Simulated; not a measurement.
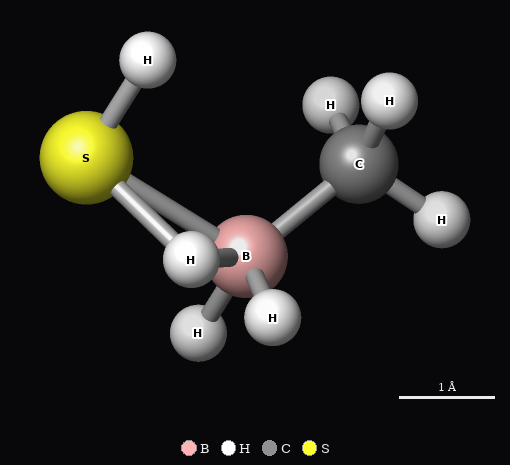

*The input geometry (ball-and-stick view, seen at a tilt).*

Molecular dynamics of CH₇BS (part 1 of 5)

System: CH₇BS.
Method: RHF/cc-pVDZ.

It belongs to a series of runs on one base structure; here: dynamics from the highest image of the converged band.

Input
```yaml
crystal:
  periodic: [false, false, false]
  atoms:
    - { symbol: B, position_ang: [0.000602, 0.245858, 0.114995] }
    - { symbol: H, position_ang: [-0.01678, -0.439976, 1.229562] }
    - { symbol: C, position_ang: [1.376072, 0.056261, -0.65703] }
    - { symbol: H, position_ang: [1.455077, -0.967291, -1.037604] }
    - { symbol: H, position_ang: [1.427545, 0.73016, -1.516983] }
    - { symbol: H, position_ang: [2.255248, 0.241649, -0.033442] }
    - { symbol: H, position_ang: [-1.080447, 0.092087, -0.374423] }
    - { symbol: S, position_ang: [-0.176487, 2.153393, 1.017534] }
    - { symbol: H, position_ang: [1.118487, 2.358624, 1.297221] }
    - { symbol: H, position_ang: [-0.094518, 0.594336, 1.482469] }
basis:
  gaussian: { orbitals: cc-pVDZ }
hamiltonian:
  xc: hf
md:
  timestep: 0.5
  n_steps: 200
  ensemble: nve
  temperature: 300.0
  initial_velocities: maxwell_boltzmann
  seed: 4638
```

Run on 1 thread of Arm Neoverse V2, 24 GiB of memory available, shared host.

Launched with:
```bash
dft run input.yaml --threads 1 --pin off --max-ram 2048MiB --backend cpu --events-out ev --progress --plain --runs-dir out
```

Output
```
Engine: dft, aarch64-unknown-linux-gnu
Functional definition: HF
  exchange = exact_x
  correlation = 0
882 factors; integrals over basis functions are off by at most 4.2e-4 eV
mean field evaluation 1: about -12626.5613 eV, gradient 2.4e1 eV
mean field evaluation 2: about -12626.6574 eV, gradient 2.4e1 eV
mean field evaluation 4: about -12628.5945 eV, gradient 2.4e0 eV
mean field evaluation 8: about -12628.6214 eV, gradient 1.3e-1 eV
mean field -12628.62147974 eV, -464.0932793935 hartree, gradient 2.3e-5 eV, S^2 0.000000; 0 other end points of the search recorded, 0 dependent functions left out
the calculation of the forces begins
reference -12628.62147974 eV, -464.0932793935 hartree; 17, 17 occupied and 64, 64 virtual orbitals, 882 factors
md step     0: t =     0.00 fs  T =   300.0 K  F+E_penalty+E_count = -12628.62147974 eV  E_kin = 0.310224 eV  conserved = -12628.31125575 eV  (34 SCF iters)
these checks for a lower state are left out or cut short: starts, cluster_reference, orbital_swaps, neighbouring_geometries, increment
882 factors; integrals over basis functions are off by at most 4.2e-4 eV
mean field evaluation 16: about -12628.6113 eV, gradient 6.6e-4 eV
mean field -12628.61130538 eV, -464.0929054926 hartree, gradient 2.9e-5 eV, S^2 0.000000; 0 other end points of the search recorded, 0 dependent functions left out
the calculation of the forces begins
reference -12628.61130538 eV, -464.0929054926 hartree; 17, 17 occupied and 64, 64 virtual orbitals, 882 factors
md step     1: t =     0.50 fs  T =   290.3 K  F+E_penalty+E_count = -12628.61130538 eV  E_kin = 0.300163 eV  conserved = -12628.31114278 eV  (33 SCF iters)
[... from here on the SCF iterations and repeated set-up lines of each step are left out, up to the last step ...]
md step     2: t =     1.00 fs  T =   263.6 K  F+E_penalty+E_count = -12628.58318530 eV  E_kin = 0.272574 eV  conserved = -12628.31061132 eV  (33 SCF iters)
md step     3: t =     1.50 fs  T =   228.2 K  F+E_penalty+E_count = -12628.54578059 eV  E_kin = 0.235970 eV  conserved = -12628.30981032 eV  (33 SCF iters)
md step     4: t =     2.00 fs  T =   195.9 K  F+E_penalty+E_count = -12628.51170324 eV  E_kin = 0.202625 eV  conserved = -12628.30907844 eV  (33 SCF iters)
md step     5: t =     2.50 fs  T =   177.5 K  F+E_penalty+E_count = -12628.49231921 eV  E_kin = 0.183549 eV  conserved = -12628.30877021 eV  (33 SCF iters)
md step     6: t =     3.00 fs  T =   177.4 K  F+E_penalty+E_count = -12628.49246293 eV  E_kin = 0.183459 eV  conserved = -12628.30900411 eV  (33 SCF iters)
md step     7: t =     3.50 fs  T =   192.5 K  F+E_penalty+E_count = -12628.50867939 eV  E_kin = 0.199102 eV  conserved = -12628.30957782 eV  (32 SCF iters)
md step     8: t =     4.00 fs  T =   214.7 K  F+E_penalty+E_count = -12628.53217974 eV  E_kin = 0.222034 eV  conserved = -12628.31014566 eV  (32 SCF iters)
md step     9: t =     4.50 fs  T =   235.5 K  F+E_penalty+E_count = -12628.55401492 eV  E_kin = 0.243552 eV  conserved = -12628.31046252 eV  (32 SCF iters)
md step    10: t =     5.00 fs  T =   249.9 K  F+E_penalty+E_count = -12628.56893033 eV  E_kin = 0.258451 eV  conserved = -12628.31047963 eV  (32 SCF iters)
md step    11: t =     5.50 fs  T =   257.3 K  F+E_penalty+E_count = -12628.57635876 eV  E_kin = 0.266077 eV  conserved = -12628.31028135 eV  (32 SCF iters)
md step    12: t =     6.00 fs  T =   260.5 K  F+E_penalty+E_count = -12628.57931074 eV  E_kin = 0.269328 eV  conserved = -12628.30998253 eV  (32 SCF iters)
md step    13: t =     6.50 fs  T =   264.0 K  F+E_penalty+E_count = -12628.58264896 eV  E_kin = 0.272983 eV  conserved = -12628.30966620 eV  (32 SCF iters)
md step    14: t =     7.00 fs  T =   273.0 K  F+E_penalty+E_count = -12628.59171751 eV  E_kin = 0.282341 eV  conserved = -12628.30937655 eV  (32 SCF iters)
md step    15: t =     7.50 fs  T =   292.4 K  F+E_penalty+E_count = -12628.61149819 eV  E_kin = 0.302353 eV  conserved = -12628.30914521 eV  (32 SCF iters)
md step    16: t =     8.00 fs  T =   325.8 K  F+E_penalty+E_count = -12628.64596060 eV  E_kin = 0.336939 eV  conserved = -12628.30902135 eV  (31 SCF iters)
md step    17: t =     8.50 fs  T =   375.3 K  F+E_penalty+E_count = -12628.69720360 eV  E_kin = 0.388126 eV  conserved = -12628.30907808 eV  (32 SCF iters)
md step    18: t =     9.00 fs  T =   440.0 K  F+E_penalty+E_count = -12628.76433811 eV  E_kin = 0.454961 eV  conserved = -12628.30937726 eV  (31 SCF iters)
md step    19: t =     9.50 fs  T =   515.2 K  F+E_penalty+E_count = -12628.84265616 eV  E_kin = 0.532752 eV  conserved = -12628.30990436 eV  (31 SCF iters)
md step    20: t =    10.00 fs  T =   593.3 K  F+E_penalty+E_count = -12628.92402599 eV  E_kin = 0.613506 eV  conserved = -12628.31052012 eV  (31 SCF iters)
md step    21: t =    10.50 fs  T =   665.5 K  F+E_penalty+E_count = -12628.99915396 eV  E_kin = 0.688171 eV  conserved = -12628.31098324 eV  (33 SCF iters)
md step    22: t =    11.00 fs  T =   725.5 K  F+E_penalty+E_count = -12629.06128595 eV  E_kin = 0.750225 eV  conserved = -12628.31106075 eV  (31 SCF iters)
md step    23: t =    11.50 fs  T =   772.6 K  F+E_penalty+E_count = -12629.10963974 eV  E_kin = 0.798955 eV  conserved = -12628.31068435 eV  (31 SCF iters)
md step    24: t =    12.00 fs  T =   812.5 K  F+E_penalty+E_count = -12629.15026647 eV  E_kin = 0.840220 eV  conserved = -12628.31004679 eV  (32 SCF iters)
md step    25: t =    12.50 fs  T =   854.4 K  F+E_penalty+E_count = -12629.19301151 eV  E_kin = 0.883484 eV  conserved = -12628.30952714 eV  (31 SCF iters)
md step    26: t =    13.00 fs  T =   905.5 K  F+E_penalty+E_count = -12629.24581450 eV  E_kin = 0.936374 eV  conserved = -12628.30944068 eV  (31 SCF iters)
md step    27: t =    13.50 fs  T =   967.3 K  F+E_penalty+E_count = -12629.31003094 eV  E_kin = 1.000222 eV  conserved = -12628.30980875 eV  (31 SCF iters)
md step    28: t =    14.00 fs  T =  1034.5 K  F+E_penalty+E_count = -12629.38007316 eV  E_kin = 1.069706 eV  conserved = -12628.31036742 eV  (31 SCF iters)
md step    29: t =    14.50 fs  T =  1099.1 K  F+E_penalty+E_count = -12629.44729583 eV  E_kin = 1.136514 eV  conserved = -12628.31078220 eV  (31 SCF iters)
md step    30: t =    15.00 fs  T =  1154.9 K  F+E_penalty+E_count = -12629.50506841 eV  E_kin = 1.194216 eV  conserved = -12628.31085213 eV  (31 SCF iters)
md step    31: t =    15.50 fs  T =  1200.5 K  F+E_penalty+E_count = -12629.55194758 eV  E_kin = 1.241363 eV  conserved = -12628.31058429 eV  (32 SCF iters)
md step    32: t =    16.00 fs  T =  1239.3 K  F+E_penalty+E_count = -12629.59168881 eV  E_kin = 1.281529 eV  conserved = -12628.31015946 eV  (31 SCF iters)
md step    33: t =    16.50 fs  T =  1277.2 K  F+E_penalty+E_count = -12629.63055063 eV  E_kin = 1.320725 eV  conserved = -12628.30982533 eV  (31 SCF iters)
md step    34: t =    17.00 fs  T =  1318.9 K  F+E_penalty+E_count = -12629.67355689 eV  E_kin = 1.363810 eV  conserved = -12628.30974645 eV  (31 SCF iters)
md step    35: t =    17.50 fs  T =  1365.5 K  F+E_penalty+E_count = -12629.72199464 eV  E_kin = 1.412086 eV  conserved = -12628.30990858 eV  (32 SCF iters)
md step    36: t =    18.00 fs  T =  1415.1 K  F+E_penalty+E_count = -12629.77354570 eV  E_kin = 1.463374 eV  conserved = -12628.31017161 eV  (32 SCF iters)
md step    37: t =    18.50 fs  T =  1464.0 K  F+E_penalty+E_count = -12629.82431644 eV  E_kin = 1.513911 eV  conserved = -12628.31040523 eV  (31 SCF iters)
md step    38: t =    19.00 fs  T =  1508.8 K  F+E_penalty+E_count = -12629.87080980 eV  E_kin = 1.560243 eV  conserved = -12628.31056656 eV  (32 SCF iters)
md step    39: t =    19.50 fs  T =  1547.2 K  F+E_penalty+E_count = -12629.91064711 eV  E_kin = 1.599969 eV  conserved = -12628.31067788 eV  (31 SCF iters)
md step    40: t =    20.00 fs  T =  1577.7 K  F+E_penalty+E_count = -12629.94227017 eV  E_kin = 1.631498 eV  conserved = -12628.31077183 eV  (32 SCF iters)
md step    41: t =    20.50 fs  T =  1599.1 K  F+E_penalty+E_count = -12629.96445691 eV  E_kin = 1.653607 eV  conserved = -12628.31084957 eV  (32 SCF iters)
md step    42: t =    21.00 fs  T =  1610.5 K  F+E_penalty+E_count = -12629.97629989 eV  E_kin = 1.665431 eV  conserved = -12628.31086865 eV  (31 SCF iters)
md step    43: t =    21.50 fs  T =  1612.2 K  F+E_penalty+E_count = -12629.97785746 eV  E_kin = 1.667102 eV  conserved = -12628.31075579 eV  (34 SCF iters)
md step    44: t =    22.00 fs  T =  1606.0 K  F+E_penalty+E_count = -12629.97124045 eV  E_kin = 1.660782 eV  conserved = -12628.31045805 eV  (32 SCF iters)
md step    45: t =    22.50 fs  T =  1596.9 K  F+E_penalty+E_count = -12629.96132186 eV  E_kin = 1.651299 eV  conserved = -12628.31002286 eV  (32 SCF iters)
md step    46: t =    23.00 fs  T =  1591.0 K  F+E_penalty+E_count = -12629.95487389 eV  E_kin = 1.645229 eV  conserved = -12628.30964501 eV  (33 SCF iters)
md step    47: t =    23.50 fs  T =  1593.7 K  F+E_penalty+E_count = -12629.95756723 eV  E_kin = 1.647991 eV  conserved = -12628.30957634 eV  (33 SCF iters)
md step    48: t =    24.00 fs  T =  1605.6 K  F+E_penalty+E_count = -12629.97025450 eV  E_kin = 1.660337 eV  conserved = -12628.30991770 eV  (33 SCF iters)
md step    49: t =    24.50 fs  T =  1621.8 K  F+E_penalty+E_count = -12629.98755906 eV  E_kin = 1.677069 eV  conserved = -12628.31048967 eV  (33 SCF iters)
md step    50: t =    25.00 fs  T =  1633.9 K  F+E_penalty+E_count = -12630.00057225 eV  E_kin = 1.689621 eV  conserved = -12628.31095091 eV  (33 SCF iters)
md step    51: t =    25.50 fs  T =  1635.2 K  F+E_penalty+E_count = -12630.00196721 eV  E_kin = 1.690917 eV  conserved = -12628.31105026 eV  (33 SCF iters)
md step    52: t =    26.00 fs  T =  1623.8 K  F+E_penalty+E_count = -12629.98987306 eV  E_kin = 1.679105 eV  conserved = -12628.31076853 eV  (33 SCF iters)
md step    53: t =    26.50 fs  T =  1603.4 K  F+E_penalty+E_count = -12629.96833357 eV  E_kin = 1.658066 eV  conserved = -12628.31026781 eV  (33 SCF iters)
md step    54: t =    27.00 fs  T =  1581.3 K  F+E_penalty+E_count = -12629.94493559 eV  E_kin = 1.635175 eV  conserved = -12628.30976060 eV  (33 SCF iters)
md step    55: t =    27.50 fs  T =  1564.8 K  F+E_penalty+E_count = -12629.92753253 eV  E_kin = 1.618125 eV  conserved = -12628.30940788 eV  (33 SCF iters)
md step    56: t =    28.00 fs  T =  1559.3 K  F+E_penalty+E_count = -12629.92166899 eV  E_kin = 1.612390 eV  conserved = -12628.30927865 eV  (33 SCF iters)
md step    57: t =    28.50 fs  T =  1566.7 K  F+E_penalty+E_count = -12629.92942288 eV  E_kin = 1.620069 eV  conserved = -12628.30935432 eV  (33 SCF iters)
md step    58: t =    29.00 fs  T =  1586.1 K  F+E_penalty+E_count = -12629.94966937 eV  E_kin = 1.640122 eV  conserved = -12628.30954719 eV  (33 SCF iters)
md step    59: t =    29.50 fs  T =  1614.6 K  F+E_penalty+E_count = -12629.97936399 eV  E_kin = 1.669599 eV  conserved = -12628.30976530 eV  (33 SCF iters)
md step    60: t =    30.00 fs  T =  1648.8 K  F+E_penalty+E_count = -12630.01497753 eV  E_kin = 1.705011 eV  conserved = -12628.30996607 eV  (32 SCF iters)
md step    61: t =    30.50 fs  T =  1685.5 K  F+E_penalty+E_count = -12630.05314626 eV  E_kin = 1.742955 eV  conserved = -12628.31019160 eV  (32 SCF iters)
md step    62: t =    31.00 fs  T =  1721.0 K  F+E_penalty+E_count = -12630.09011683 eV  E_kin = 1.779614 eV  conserved = -12628.31050235 eV  (31 SCF iters)
md step    63: t =    31.50 fs  T =  1750.5 K  F+E_penalty+E_count = -12630.12096369 eV  E_kin = 1.810109 eV  conserved = -12628.31085477 eV  (31 SCF iters)
md step    64: t =    32.00 fs  T =  1769.0 K  F+E_penalty+E_count = -12630.14033510 eV  E_kin = 1.829274 eV  conserved = -12628.31106081 eV  (35 SCF iters)
md step    65: t =    32.50 fs  T =  1773.9 K  F+E_penalty+E_count = -12630.14523659 eV  E_kin = 1.834319 eV  conserved = -12628.31091760 eV  (32 SCF iters)
md step    66: t =    33.00 fs  T =  1767.3 K  F+E_penalty+E_count = -12630.13795566 eV  E_kin = 1.827557 eV  conserved = -12628.31039839 eV  (31 SCF iters)
md step    67: t =    33.50 fs  T =  1756.8 K  F+E_penalty+E_count = -12630.12636289 eV  E_kin = 1.816633 eV  conserved = -12628.30972942 eV  (31 SCF iters)
md step    68: t =    34.00 fs  T =  1751.5 K  F+E_penalty+E_count = -12630.12049244 eV  E_kin = 1.811215 eV  conserved = -12628.30927713 eV  (31 SCF iters)
md step    69: t =    34.50 fs  T =  1757.9 K  F+E_penalty+E_count = -12630.12709007 eV  E_kin = 1.817776 eV  conserved = -12628.30931400 eV  (31 SCF iters)
md step    70: t =    35.00 fs  T =  1775.2 K  F+E_penalty+E_count = -12630.14557530 eV  E_kin = 1.835746 eV  conserved = -12628.30982892 eV  (32 SCF iters)
md step    71: t =    35.50 fs  T =  1796.4 K  F+E_penalty+E_count = -12630.16814939 eV  E_kin = 1.857600 eV  conserved = -12628.31054969 eV  (32 SCF iters)
md step    72: t =    36.00 fs  T =  1811.0 K  F+E_penalty+E_count = -12630.18388013 eV  E_kin = 1.872769 eV  conserved = -12628.31111135 eV  (31 SCF iters)
md step    73: t =    36.50 fs  T =  1811.2 K  F+E_penalty+E_count = -12630.18416976 eV  E_kin = 1.872905 eV  conserved = -12628.31126453 eV  (31 SCF iters)
md step    74: t =    37.00 fs  T =  1794.5 K  F+E_penalty+E_count = -12630.16661281 eV  E_kin = 1.855643 eV  conserved = -12628.31097025 eV  (32 SCF iters)
md step    75: t =    37.50 fs  T =  1765.1 K  F+E_penalty+E_count = -12630.13568194 eV  E_kin = 1.825290 eV  conserved = -12628.31039210 eV  (34 SCF iters)
md step    76: t =    38.00 fs  T =  1731.5 K  F+E_penalty+E_count = -12630.10027730 eV  E_kin = 1.790473 eV  conserved = -12628.30980398 eV  (34 SCF iters)
md step    77: t =    38.50 fs  T =  1702.1 K  F+E_penalty+E_count = -12630.06957368 eV  E_kin = 1.760140 eV  conserved = -12628.30943323 eV  (34 SCF iters)
md step    78: t =    39.00 fs  T =  1682.9 K  F+E_penalty+E_count = -12630.04954197 eV  E_kin = 1.740205 eV  conserved = -12628.30933652 eV  (33 SCF iters)
md step    79: t =    39.50 fs  T =  1675.5 K  F+E_penalty+E_count = -12630.04197557 eV  E_kin = 1.732553 eV  conserved = -12628.30942230 eV  (33 SCF iters)
md step    80: t =    40.00 fs  T =  1678.9 K  F+E_penalty+E_count = -12630.04574382 eV  E_kin = 1.736162 eV  conserved = -12628.30958201 eV  (33 SCF iters)
md step    81: t =    40.50 fs  T =  1691.0 K  F+E_penalty+E_count = -12630.05840288 eV  E_kin = 1.748620 eV  conserved = -12628.30978322 eV  (33 SCF iters)
md step    82: t =    41.00 fs  T =  1708.5 K  F+E_penalty+E_count = -12630.07677017 eV  E_kin = 1.766717 eV  conserved = -12628.31005330 eV  (34 SCF iters)
md step    83: t =    41.50 fs  T =  1727.3 K  F+E_penalty+E_count = -12630.09662290 eV  E_kin = 1.786217 eV  conserved = -12628.31040551 eV  (32 SCF iters)
md step    84: t =    42.00 fs  T =  1742.4 K  F+E_penalty+E_count = -12630.11259221 eV  E_kin = 1.801813 eV  conserved = -12628.31077927 eV  (31 SCF iters)
md step    85: t =    42.50 fs  T =  1748.5 K  F+E_penalty+E_count = -12630.11915627 eV  E_kin = 1.808125 eV  conserved = -12628.31103120 eV  (32 SCF iters)
md step    86: t =    43.00 fs  T =  1742.4 K  F+E_penalty+E_count = -12630.11282401 eV  E_kin = 1.801827 eV  conserved = -12628.31099703 eV  (35 SCF iters)
md step    87: t =    43.50 fs  T =  1725.2 K  F+E_penalty+E_count = -12630.09455672 eV  E_kin = 1.783952 eV  conserved = -12628.31060476 eV  (32 SCF iters)
md step    88: t =    44.00 fs  T =  1702.7 K  F+E_penalty+E_count = -12630.07072500 eV  E_kin = 1.760751 eV  conserved = -12628.30997416 eV  (32 SCF iters)
md step    89: t =    44.50 fs  T =  1684.4 K  F+E_penalty+E_count = -12630.05118267 eV  E_kin = 1.741783 eV  conserved = -12628.30939984 eV  (33 SCF iters)
md step    90: t =    45.00 fs  T =  1678.4 K  F+E_penalty+E_count = -12630.04477986 eV  E_kin = 1.735595 eV  conserved = -12628.30918489 eV  (32 SCF iters)
md step    91: t =    45.50 fs  T =  1687.8 K  F+E_penalty+E_count = -12630.05479439 eV  E_kin = 1.745358 eV  conserved = -12628.30943647 eV  (32 SCF iters)
md step    92: t =    46.00 fs  T =  1709.1 K  F+E_penalty+E_count = -12630.07729066 eV  E_kin = 1.767296 eV  conserved = -12628.30999489 eV  (33 SCF iters)
md step    93: t =    46.50 fs  T =  1733.8 K  F+E_penalty+E_count = -12630.10348654 eV  E_kin = 1.792932 eV  conserved = -12628.31055461 eV  (33 SCF iters)
md step    94: t =    47.00 fs  T =  1753.8 K  F+E_penalty+E_count = -12630.12439148 eV  E_kin = 1.813525 eV  conserved = -12628.31086689 eV  (33 SCF iters)
md step    95: t =    47.50 fs  T =  1763.7 K  F+E_penalty+E_count = -12630.13471086 eV  E_kin = 1.823851 eV  conserved = -12628.31085998 eV  (33 SCF iters)
md step    96: t =    48.00 fs  T =  1763.4 K  F+E_penalty+E_count = -12630.13412006 eV  E_kin = 1.823499 eV  conserved = -12628.31062057 eV  (32 SCF iters)
md step    97: t =    48.50 fs  T =  1755.9 K  F+E_penalty+E_count = -12630.12604889 eV  E_kin = 1.815746 eV  conserved = -12628.31030320 eV  (32 SCF iters)
md step    98: t =    49.00 fs  T =  1745.8 K  F+E_penalty+E_count = -12630.11529806 eV  E_kin = 1.805249 eV  conserved = -12628.31004941 eV  (32 SCF iters)
md step    99: t =    49.50 fs  T =  1736.7 K  F+E_penalty+E_count = -12630.10578166 eV  E_kin = 1.795838 eV  conserved = -12628.30994334 eV  (33 SCF iters)
md step   100: t =    50.00 fs  T =  1730.2 K  F+E_penalty+E_count = -12630.09915193 eV  E_kin = 1.789154 eV  conserved = -12628.30999838 eV  (33 SCF iters)
md step   101: t =    50.50 fs  T =  1725.6 K  F+E_penalty+E_count = -12630.09456682 eV  E_kin = 1.784404 eV  conserved = -12628.31016262 eV  (33 SCF iters)
md step   102: t =    51.00 fs  T =  1720.5 K  F+E_penalty+E_count = -12630.08950516 eV  E_kin = 1.779159 eV  conserved = -12628.31034659 eV  (33 SCF iters)
md step   103: t =    51.50 fs  T =  1712.3 K  F+E_penalty+E_count = -12630.08116428 eV  E_kin = 1.770689 eV  conserved = -12628.31047492 eV  (33 SCF iters)
md step   104: t =    52.00 fs  T =  1699.2 K  F+E_penalty+E_count = -12630.06763178 eV  E_kin = 1.757099 eV  conserved = -12628.31053327 eV  (33 SCF iters)
md step   105: t =    52.50 fs  T =  1680.3 K  F+E_penalty+E_count = -12630.04813542 eV  E_kin = 1.737578 eV  conserved = -12628.31055771 eV  (33 SCF iters)
md step   106: t =    53.00 fs  T =  1655.6 K  F+E_penalty+E_count = -12630.02256557 eV  E_kin = 1.712011 eV  conserved = -12628.31055412 eV  (33 SCF iters)
md step   107: t =    53.50 fs  T =  1625.6 K  F+E_penalty+E_count = -12629.99140382 eV  E_kin = 1.680950 eV  conserved = -12628.31045408 eV  (33 SCF iters)
md step   108: t =    54.00 fs  T =  1592.2 K  F+E_penalty+E_count = -12629.95662567 eV  E_kin = 1.646421 eV  conserved = -12628.31020500 eV  (34 SCF iters)
md step   109: t =    54.50 fs  T =  1559.3 K  F+E_penalty+E_count = -12629.92231853 eV  E_kin = 1.612424 eV  conserved = -12628.30989408 eV  (33 SCF iters)
md step   110: t =    55.00 fs  T =  1531.4 K  F+E_penalty+E_count = -12629.89333517 eV  E_kin = 1.583617 eV  conserved = -12628.30971781 eV  (33 SCF iters)
md step   111: t =    55.50 fs  T =  1511.1 K  F+E_penalty+E_count = -12629.87244438 eV  E_kin = 1.562644 eV  conserved = -12628.30980031 eV  (34 SCF iters)
md step   112: t =    56.00 fs  T =  1497.4 K  F+E_penalty+E_count = -12629.85851523 eV  E_kin = 1.548444 eV  conserved = -12628.31007164 eV  (33 SCF iters)
md step   113: t =    56.50 fs  T =  1486.5 K  F+E_penalty+E_count = -12629.84748395 eV  E_kin = 1.537149 eV  conserved = -12628.31033463 eV  (34 SCF iters)
md step   114: t =    57.00 fs  T =  1474.6 K  F+E_penalty+E_count = -12629.83522832 eV  E_kin = 1.524804 eV  conserved = -12628.31042459 eV  (34 SCF iters)
```

The run behind this (10 atoms in its input) took 3.1 min of wall time on one thread of Arm Neoverse V2. The machine was shared, and the program was a development build.
